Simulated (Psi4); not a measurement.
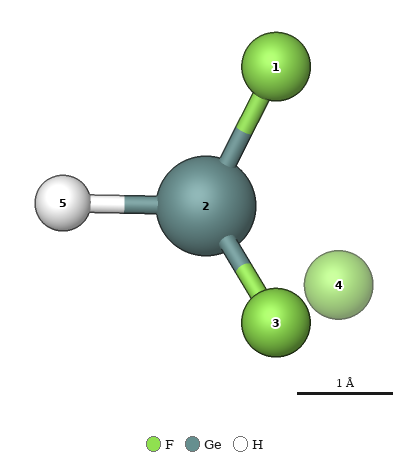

The structure (ball-and-stick view, seen at an oblique angle; atoms are numbered from 1 in the order of the input). Sticks mark near contacts.

## GeHF$_{3}$: single-point calculation (part 1 of 2)

- system: GeHF$_{3}$
- method: CAM-B3LYP/def2-SVP, UKS (Psi4 1.11)

### The input (calc.in)
```
memory 1.6 GB

molecule geom {
  0 1
  F
  Ge 1 1.707175
  F 2 1.70729 1 106.38547
  F 2 5.1218 1 106.38993 3 -113.13713
  H 2 1.516245 1 112.4061 3 123.43123
  units angstrom
  symmetry c1
}

set globals {
  basis              def2-SVP
  reference          uks
  guess_mix          true
  level_shift        0.3
  level_shift_cutoff 1e-09
  d_convergence      1e-06
  maxiter            150
}

set reference uhf
set stability_analysis follow
set max_attempts 5
energy("scf")
set reference uks
set stability_analysis none
set guess read
set guess_mix false

energy_value = energy("cam-b3lyp")
```

Hardware: 1 thread of Intel Xeon @ 2.50GHz (Skylake/Cascade Lake), 160 GiB of memory available, shared host.

Command:
```bash
psi4 -i calc.in -o calc.out -n 1
```

### Output
```
Psi4 1.11 release

   => Loading Basis Set <=

    Name: DEF2-SVP
    Role: ORBITAL
    Keyword: BASIS

         ---------------------------------------------------------
                                   SCF
                              UHF Reference
                        1 Threads,   1525 MiB Core
         ---------------------------------------------------------

  ==> Geometry <==

    Molecular point group: c1
    Full point group: C1

    Geometry (in Angstrom), charge = 0, multiplicity = 1:

       Center              X                  Y                   Z               Mass
    ------------   -----------------  -----------------  -----------------  -----------------
         F            0.641764566770    -0.048065055557    -1.743226465956    18.998403162730
         GE           0.641764566770    -0.048065055557    -0.036051465956    73.921177761000
         F            0.641764566770    -1.686014401745     0.445571917429    18.998403162730
         F           -3.876683004289     1.882677978675     1.409181429931    18.998403162730
         H            1.811614139531     0.724223822755     0.541893830391     1.007825032230

  Running in c1 symmetry.

  Rotational constants: A =      0.18147  B =      0.03471  C =      0.03153 [cm^-1]
  Rotational constants: A =   5440.43586  B =   1040.64328  C =    945.09908 [MHz]
  Nuclear repulsion =  254.189987659060421

  Charge       = 0
  Multiplicity = 1
  Electrons    = 60
  Nalpha       = 30
  Nbeta        = 30

  ==> Algorithm <==

  SCF Algorithm Type is DF.
  DIIS enabled.
  MOM disabled.
  Fractional occupation disabled.
  Guess Type is SAD.
  Energy threshold   = 1.00e-06
  Density threshold  = 1.00e-06
  Integral threshold = 1.00e-12

  ==> Primary Basis <==

  Basis Set: DEF2-SVP
    Blend: DEF2-SVP
    Number of shells: 33
    Number of basis functions: 79
    Number of Cartesian functions: 85
    Spherical Harmonics?: true
    Max angular momentum: 2

   => Loading Basis Set <=

    Name: (DEF2-SVP AUX)
    Role: JKFIT
    Keyword: DF_BASIS_SCF

  ==> Integral Setup <==

  DFHelper Memory: AOs need 0.023 GiB; user supplied 1.118 GiB.
  SCF_SUBTYPE=INCORE selected. In-core MEM_DF algorithm will be used.
  Using in-core AOs.

  ==> MemDFJK: Density-Fitted J/K Matrices <==

    J tasked:                   Yes
    K tasked:                   Yes
    wK tasked:                   No
    Memory [MiB]:              1144
    Algorithm:                 Core
    Schwarz Cutoff:           1E-12
    Mask sparsity (%):      20.5095
    Fitting Condition:        1E-10

   => Auxiliary Basis Set <=

  Basis Set: (DEF2-SVP AUX)
    Blend: DEF2-UNIVERSAL-JKFIT
    Number of shells: 141
    Number of basis functions: 515
    Number of Cartesian functions: 670
    Spherical Harmonics?: true
    Max angular momentum: 5

  Minimum eigenvalue in the overlap matrix is 3.4622844394E-02.
  Reciprocal condition number of the overlap matrix is 1.0294703103E-02.
    Using symmetric orthogonalization.

  ==> Pre-Iterations <==

  SCF Guess: Superposition of Atomic Densities via on-the-fly atomic UHF (no occupation information).

   -------------------------
    Irrep   Nso     Nmo
   -------------------------
     A         79      79
   -------------------------
    Total      79      79
   -------------------------

  ==> Iterations <==

                           Total Energy        Delta E     RMS |[F,P]|

   @DF-UHF iter SAD: -2368.59875821461310   -2.36860e+03   0.00000e+00
  Mixing beta HOMO/LUMO orbitals (30,31)
   @DF-UHF iter   1: -2372.64234615741998   -4.04359e+00   2.54610e-02 DIIS/ADIIS/SHIFT
   @DF-UHF iter   2: -2373.15024700609183   -5.07901e-01   1.52166e-02 DIIS/ADIIS/SHIFT
   @DF-UHF iter   3: -2373.38340725475928   -2.33160e-01   8.38776e-03 DIIS/ADIIS/SHIFT
   @DF-UHF iter   4: -2373.49513717759282   -1.11730e-01   1.44333e-03 DIIS/ADIIS/SHIFT
   @DF-UHF iter   5: -2373.49970213678671   -4.56496e-03   2.15228e-04 DIIS/ADIIS/SHIFT
   @DF-UHF iter   6: -2373.50007001491940   -3.67878e-04   1.16302e-04 DIIS/ADIIS/SHIFT
   @DF-UHF iter   7: -2373.50027507573441   -2.05061e-04   8.82567e-05 DIIS/SHIFT
   @DF-UHF iter   8: -2373.50043898571175   -1.63910e-04   7.56819e-05 DIIS/SHIFT
   @DF-UHF iter   9: -2373.50057041695800   -1.31431e-04   7.88669e-05 DIIS/SHIFT
   @DF-UHF iter  10: -2373.50047858862263    9.18283e-05   1.09231e-04 DIIS/ADIIS/SHIFT
   @DF-UHF iter  11: -2373.50034307013129    1.35518e-04   1.24371e-04 DIIS/ADIIS/SHIFT
   @DF-UHF iter  12: -2373.50005145968680    2.91610e-04   1.14824e-04 DIIS/ADIIS/SHIFT
   @DF-UHF iter  13: -2373.49996029328076    9.11664e-05   9.57459e-05 DIIS/SHIFT
   @DF-UHF iter  14: -2373.49989184811648    6.84452e-05   7.60437e-05 DIIS/SHIFT
   @DF-UHF iter  15: -2373.49987934946330    1.24987e-05   6.28048e-05 DIIS/SHIFT
   @DF-UHF iter  16: -2373.49986199715204    1.73523e-05   4.82593e-05 DIIS/SHIFT
   @DF-UHF iter  17: -2373.49984915931873    1.28378e-05   3.70710e-05 DIIS/SHIFT
   @DF-UHF iter  18: -2373.49984141907044    7.74025e-06   2.62631e-05 DIIS/SHIFT
   @DF-UHF iter  19: -2373.49983643808719    4.98098e-06   2.01032e-05 DIIS/SHIFT
   @DF-UHF iter  20: -2373.49983485373832    1.58435e-06   1.44530e-05 DIIS/SHIFT
   @DF-UHF iter  21: -2373.49983468778237    1.65956e-07   8.90102e-06 DIIS/SHIFT
   @DF-UHF iter  22: -2373.49983447993463    2.07848e-07   6.79648e-06 DIIS/SHIFT
   @DF-UHF iter  23: -2373.49983429548229    1.84452e-07   5.48188e-06 DIIS/SHIFT
   @DF-UHF iter  24: -2373.49983425730898    3.81733e-08   3.56925e-06 DIIS/SHIFT
   @DF-UHF iter  25: -2373.49983423920412    1.81049e-08   2.58765e-06 DIIS/SHIFT
   @DF-UHF iter  26: -2373.49983423762160    1.58252e-09   2.14048e-06 DIIS/SHIFT
   @DF-UHF iter  27: -2373.49983424583570   -8.21410e-09   1.83489e-06 DIIS/SHIFT
   @DF-UHF iter  28: -2373.49983425009077   -4.25507e-09   1.63901e-06 DIIS/SHIFT
   @DF-UHF iter  29: -2373.49983425999426   -9.90349e-09   1.54787e-06 DIIS/SHIFT
   @DF-UHF iter  30: -2373.49983425161417    8.38008e-09   1.56857e-06 DIIS/SHIFT
   @DF-UHF iter  31: -2373.49983424690117    4.71300e-09   1.46768e-06 DIIS/SHIFT
   @DF-UHF iter  32: -2373.49983423831964    8.58154e-09   1.25204e-06 DIIS/SHIFT
   @DF-UHF iter  33: -2373.49983423466483    3.65480e-09   1.06411e-06 DIIS/SHIFT
   @DF-UHF iter  34: -2373.49983423516096   -4.96129e-10   9.45456e-07 DIIS/SHIFT
  Energy and wave function converged.

    Negative totally symmetric eigenvalue detected: -0.348738
    Wavefunction unstable!
    Lowest UHF->UHF stability eigenvalues:
       A -0.348738

    Rotating orbitals by 0.5 * pi / 2 radians along unstable eigenvector.
    Running SCF again with the rotated orbitals.
   @DF-UHF iter  35: -2373.36558690617812   -2.37337e+03   7.89286e-03 DIIS/ADIIS/SHIFT
   @DF-UHF iter  36: -2373.66749768524915   -3.01911e-01   3.39621e-03 DIIS/ADIIS/SHIFT
   @DF-UHF iter  37: -2373.70896879550992   -4.14711e-02   9.18126e-04 DIIS/ADIIS/SHIFT
   @DF-UHF iter  38: -2373.71432467480463   -5.35588e-03   2.89220e-04 DIIS/ADIIS/SHIFT
   @DF-UHF iter  39: -2373.71486134922452   -5.36674e-04   1.18956e-04 DIIS/ADIIS/SHIFT
   @DF-UHF iter  40: -2373.71494361013447   -8.22609e-05   4.07933e-05 DIIS/SHIFT
   @DF-UHF iter  41: -2373.71496044128753   -1.68312e-05   1.79200e-05 DIIS/SHIFT
   @DF-UHF iter  42: -2373.71496459461287   -4.15333e-06   8.65106e-06 DIIS/SHIFT
   @DF-UHF iter  43: -2373.71496563518622   -1.04057e-06   3.72549e-06 DIIS/SHIFT
   @DF-UHF iter  44: -2373.71496585089199   -2.15706e-07   1.71610e-06 DIIS/SHIFT
   @DF-UHF iter  45: -2373.71496590140669   -5.05147e-08   7.96382e-07 DIIS/SHIFT
    Negative totally symmetric eigenvalue detected: -0.000000
    Wavefunction unstable!
    Lowest UHF->UHF stability eigenvalues:
       A -0.000000

    Rotating orbitals by 0.5 * pi / 2 radians along unstable eigenvector.
    Running SCF again with the rotated orbitals.
   @DF-UHF iter  46: -2373.68120611163886   -2.37368e+03   4.53783e-03 DIIS/ADIIS/SHIFT
   @DF-UHF iter  47: -2373.71238647298514   -3.11804e-02   1.10823e-03 DIIS/ADIIS/SHIFT
   @DF-UHF iter  48: -2373.71483874215892   -2.45227e-03   1.73580e-04 DIIS/ADIIS/SHIFT
   @DF-UHF iter  49: -2373.71495446431618   -1.15722e-04   4.69381e-05 DIIS/SHIFT
   @DF-UHF iter  50: -2373.71496468509713   -1.02208e-05   6.60060e-06 DIIS/SHIFT
   @DF-UHF iter  51: -2373.71496488234880   -1.97252e-07   1.37739e-06 DIIS/SHIFT
   @DF-UHF iter  52: -2373.71496489270430   -1.03555e-08   3.86800e-07 DIIS/SHIFT
    Negative totally symmetric eigenvalue detected: -0.000003
    Wavefunction unstable!
    Lowest UHF->UHF stability eigenvalues:
       A -0.000003

    Negative eigenvalue similar to previous one, wavefunction
    likely to be in the same minimum.
    Modifying FOLLOW_STEP_SCALE to 0.7.
    Rotating orbitals by 0.7 * pi / 2 radians along unstable eigenvector.
    Running SCF again with the rotated orbitals.
   @DF-UHF iter  53: -2373.64108402679813   -2.37364e+03   6.69401e-03 DIIS/ADIIS/SHIFT
   @DF-UHF iter  54: -2373.70907240119459   -6.79884e-02   1.67733e-03 DIIS/ADIIS/SHIFT
   @DF-UHF iter  55: -2373.71467799989250   -5.60560e-03   2.62557e-04 DIIS/ADIIS/SHIFT
   @DF-UHF iter  56: -2373.71494179978799   -2.63800e-04   7.22408e-05 DIIS/SHIFT
   @DF-UHF iter  57: -2373.71496591670257   -2.41169e-05   1.27565e-05 DIIS/SHIFT
   @DF-UHF iter  58: -2373.71496660130697   -6.84604e-07   3.32964e-06 DIIS/SHIFT
   @DF-UHF iter  59: -2373.71496666286566   -6.15587e-08   7.15777e-07 DIIS/SHIFT
    Wavefunction stable under totally symmetric rotations.
    Lowest totally symmetric eigenvalue: 0.000003
    Lowest UHF->UHF stability eigenvalues:
       A 0.000003

    Stability analysis over.

  ==> Post-Iterations <==

   @Spin Contamination Metric:   1.007467918E+00
   @S^2 Expected:                0.000000000E+00
   @S^2 Observed:                1.007467918E+00
   @S   Expected:                0.000000000E+00
   @S   Observed:                0.000000000E+00

    Orbital Energies [Eh]
    ---------------------

    Alpha Occupied:

       1A   -405.272154     2A    -52.196725     3A    -46.298539
       4A    -46.298142     5A    -46.297524     6A    -26.397917
       7A    -26.273782     8A    -26.273665     9A     -7.257205
      10A     -5.238813    11A     -5.237029    12A     -5.231766
      13A     -1.731154    14A     -1.720564    15A     -1.709008
      16A     -1.708375    17A     -1.707951    18A     -1.637453
      19A     -1.537081    20A     -1.513174    21A     -0.838856
      22A     -0.763870    23A     -0.729163    24A     -0.729051
      25A     -0.670912    26A     -0.668749    27A     -0.649722
      28A     -0.631157    29A     -0.625387    30A     -0.551242

    Alpha Virtual:

      31A      0.324354    32A      0.455059    33A      0.464570
      34A      0.535474    35A      0.584259    36A      0.763101
      37A      0.821083    38A      0.830735    39A      0.911773
      40A      0.913633    41A      0.930584    42A      0.994745
      43A      1.185182    44A      1.351552    45A      1.569291
      46A      1.612363    47A      1.680222    48A      1.680481
      49A      1.797246    50A      1.828841    51A      1.833793
      52A      1.887984    53A      1.895260    54A      1.935016
      55A      2.131075    56A      2.137300    57A      2.290709
      58A      2.384684    59A      2.430333    60A      2.909977
      61A      2.948227    62A      3.027207    63A      3.049664
      64A      3.245494    65A      3.607194    66A      3.630033
      67A      3.630131    68A      3.702938    69A      3.702942
      70A      3.740775    71A      3.756687    72A      3.763981
      73A      3.774593    74A      3.785595    75A      3.833463
      76A      3.838824    77A      3.923911    78A      4.158466
      79A      4.312997

    Beta Occupied:

       1A   -405.274801     2A    -52.198729     3A    -46.301326
       4A    -46.299048     5A    -46.298487     6A    -26.348383
       7A    -26.277664     8A    -26.277547     9A     -7.263814
      10A     -5.244529    11A     -5.239956    12A     -5.237395
      13A     -1.732904    14A     -1.723767    15A     -1.713531
      16A     -1.711887    17A     -1.710504    18A     -1.547809
      19A     -1.523100    20A     -1.446027    21A     -0.793925
      22A     -0.687114    23A     -0.678385    24A     -0.678238
      25A     -0.678170    26A     -0.670763    27A     -0.647384
      28A     -0.628272    29A     -0.586366    30A     -0.376411

    Beta Virtual:

      31A      0.378008    32A      0.429168    33A      0.449795
      34A      0.499332    35A      0.562779    36A      0.713495
      37A      0.804166    38A      0.815049    39A      0.867787
      40A      0.889860    41A      0.895215    42A      0.949945
      43A      1.172433    44A      1.325564    45A      1.621861
      46A      1.704795    47A      1.705009    48A      1.794219
      49A      1.816208    50A      1.830227    51A      1.835933
      52A      1.885032    53A      1.885048    54A      1.926910
      55A      2.112605    56A      2.118364    57A      2.283299
      58A      2.377984    59A      2.415089    60A      2.901582
      61A      2.928985    62A      3.014432    63A      3.038728
      64A      3.233028    65A      3.718668    66A      3.718672
      67A      3.736943    68A      3.753283    69A      3.758508
      70A      3.761393    71A      3.761489    72A      3.770976
      73A      3.777547    74A      3.782467    75A      3.827192
      76A      3.831450    77A      3.918942    78A      4.152016
      79A      4.306983

    Final Occupation by Irrep:
              A
    DOCC [    30 ]
    SOCC [     0 ]
    NA   [    30 ]
    NB   [    30 ]

  @DF-UHF Final Energy: -2373.71496666286566

   => Energetics <=

    Nuclear Repulsion Energy =            254.1899876590604208
    One-Electron Energy =               -3819.6175666927701968
    Two-Electron Energy =                1191.7126123708439991
    Total Energy =                      -2373.7149666628656632
```
